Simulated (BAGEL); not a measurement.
# SiH4O (Si(OH)H3) at FCI/STO-3G (density fitting with qzvpp-jkfit)

Aim: the vertical singlet–triplet gap of SiH4O (Si(OH)H3) at FCI/STO-3G (density fitting with qzvpp-jkfit), from 2 runs. 

Program for the calculation: BAGEL 1.2.2.

4 further runs of the same task are left out: 3 that didn't finish, 1 set aside as unsound or not needed.

### Step 1. The structure to begin with

SiH4O: 6 atoms, total charge 0, spin state singlet. SMILES: `[H][Si]([H])([H])O`. The coordinates come from a GFN2-xTB relaxation.

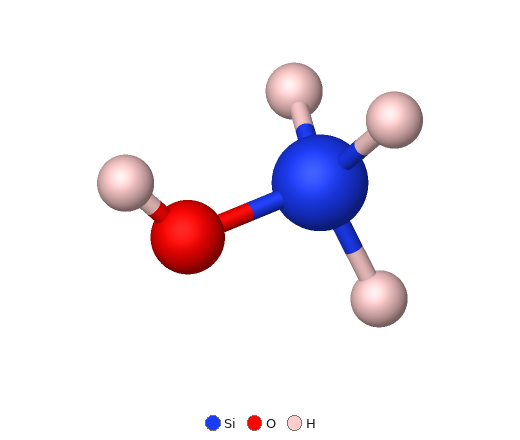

The structure, seen from a chosen angle (silicon blue, oxygen red, hydrogen pink).

### Step 2. The energy at FCI/STO-3G (density fitting with qzvpp-jkfit)

The input, calc.json:

```json
{ "bagel": [

{
  "title": "molecule",
  "basis": "sto-3g",
  "df_basis": "qzvpp-jkfit",
  "angstrom": "true",
  "geometry": [
    { "atom": "Si", "xyz": [   -0.059940,   -0.114970,   -0.407910 ] },
    { "atom": "O", "xyz": [   -0.059540,   -0.091910,    1.217130 ] },
    { "atom": "H", "xyz": [    0.327320,    0.620940,    1.717260 ] },
    { "atom": "H", "xyz": [    1.313150,   -0.112770,   -0.916850 ] },
    { "atom": "H", "xyz": [   -0.760380,    1.058380,   -0.933190 ] },
    { "atom": "H", "xyz": [   -0.760600,   -1.359670,   -0.676430 ] }
  ]
},
{
  "title": "hf"
},
{
  "title": "fci",
  "nstate": 1,
  "ncore": 6
}

]}
```

Started as:

```
$ BAGEL_NUM_THREADS=1 BAGEL calc.json > calc.out
```

The program printed:

```text
* using 1 threads per process

  ===============================================================
  ===============================================================

  *** Geometry ***

  { "atom" : "Si", "xyz" : [     -0.113270,     -0.217262,     -0.770838 ] },
  { "atom" : "O", "xyz" : [     -0.112514,     -0.173685,      2.300042 ] },
  { "atom" : "H", "xyz" : [      0.618545,      1.173407,      3.245151 ] },
  { "atom" : "H", "xyz" : [      2.481494,     -0.213104,     -1.732595 ] },
  { "atom" : "H", "xyz" : [     -1.436910,      2.000048,     -1.763474 ] },
  { "atom" : "H", "xyz" : [     -1.437326,     -2.569404,     -1.278267 ] },

  Number of auxiliary basis functions:      277

  Since a DF basis is specified, we compute 2- and 3-index integrals:
    o Being stored without compression. Storage requirement is 0.001 GB

  Number of basis functions:       18
  Number of electrons      :       26

    * METHOD: MOLECULE                             0.29

  *** RHF ***

  === Nuclear Repulsion ===
    65.6694777563

      * DIIS with orbital gradients will be used.

  === RHF iteration (sto-3g) ===
      0       -361.71541398          0.02033446           0.01
      1       -361.75934204          0.00430417           0.01
      2       -361.76156872          0.00084969           0.01
[... 6 lines of this table left out ...]
      9       -361.76169947          0.00000000           0.01
    * SCF iteration converged.

    * Permanent dipole moment:
           (   -0.223808,    -0.405846,     0.243392) a.u.

    * METHOD: HF                                   0.39

  ---------------------------
        FCI calculation
  ---------------------------

  Performs exactly the same way as Knowles & Handy 1984 CPL

  o alpha-beta strings
      length:          1584
  o size of the space
      determinant space:  627264
      spin-adapted space: 169884

  o single displacement lists (alpha)
      length:         33264
  o single displacement lists (beta)
      length:         33264

     guess   0:   closed 1111111.....         open ............

  === FCI iteration ===

      0  0      -361.76169947     5.19e-04      4.61
      1  0      -361.85250822     1.97e-04      5.30
      2  0      -361.86058618     8.85e-05      5.48
[... 15 lines of this table left out ...]
     18  0 *    -361.86222885     4.04e-11      7.42

     * ci vector, state   0, <S^2> = -0.0000
       2222222.....    -0.9673285605

    * METHOD: FCI                                131.34

  ===============================================================
```

Run time: 2.2 min. Hardware: 1 thread of Intel Xeon at 2.50GHz (Skylake/Cascade Lake), shared host; peak memory 0.97 GiB.

### Step 3. The triplet

The input, job.json:

```json
{ "bagel" : [

{
  "title" : "molecule",
  "basis" : "sto-3g",
  "df_basis" : "qzvpp-jkfit",
  "angstrom" : true,
  "geometry" : [
    { "atom" : "Si", "xyz" : [   -0.059940,   -0.114970,   -0.407910 ] },
    { "atom" : "O", "xyz" : [   -0.059540,   -0.091910,    1.217130 ] },
    { "atom" : "H", "xyz" : [    0.327320,    0.620940,    1.717260 ] },
    { "atom" : "H", "xyz" : [    1.313150,   -0.112770,   -0.916850 ] },
    { "atom" : "H", "xyz" : [   -0.760380,    1.058380,   -0.933190 ] },
    { "atom" : "H", "xyz" : [   -0.760600,   -1.359670,   -0.676430 ] }
  ]
},
{ "title" : "hf" },
{ "title" : "fci", "nstate" : 1, "charge" : 0, "ncore" : 6, "nspin" : 2 }

]}
```

Started as:

```
$ BAGEL_NUM_THREADS=1 BAGEL job.json > job.out
```

The program printed:

```text
* using 1 threads per process

  ===============================================================
  ===============================================================

  *** Geometry ***

  { "atom" : "Si", "xyz" : [     -0.113270,     -0.217262,     -0.770838 ] },
  { "atom" : "O", "xyz" : [     -0.112514,     -0.173685,      2.300042 ] },
  { "atom" : "H", "xyz" : [      0.618545,      1.173407,      3.245151 ] },
  { "atom" : "H", "xyz" : [      2.481494,     -0.213104,     -1.732595 ] },
  { "atom" : "H", "xyz" : [     -1.436910,      2.000048,     -1.763474 ] },
  { "atom" : "H", "xyz" : [     -1.437326,     -2.569404,     -1.278267 ] },

  Number of auxiliary basis functions:      277

  Since a DF basis is specified, we compute 2- and 3-index integrals:
    o Being stored without compression. Storage requirement is 0.001 GB

[... 18 lines left out ...]
    * SCF iteration converged.
[... 1 line left out ...]
    * Permanent dipole moment:
[... 53 lines left out ...]
     * ci vector, state   0, <S^2> = 2.0000
       222222a.a...    -0.7013145844
       222222aa....     0.5546267321
       222a222.a...    -0.2381046701
       222a222a....     0.2070580978
       222222a....a     0.0934457841
       222222a...a.     0.0625812798

    * METHOD: FCI                                125.19

  ===============================================================
```

Run time: 2.1 min. Hardware: 1 thread of Intel Xeon at 2.50GHz (Skylake/Cascade Lake), shared host; peak memory 0.73 GiB.

### Step 4. Outcome

At FCI/STO-3G (density fitting with qzvpp-jkfit), 6 core orbitals frozen:

| quantity | value |
| --- | --- |
| singlet: total energy | -361.86223 Eh |
| triplet: total energy | -361.51067 Eh |
| vertical energy of the triplet above the singlet | 9.566 eV |

What this shows: At this shape the triplet lies 9.57 eV (923 kJ/mol) above the singlet. In a minimal basis such a difference can be off by several eV, whatever the method.
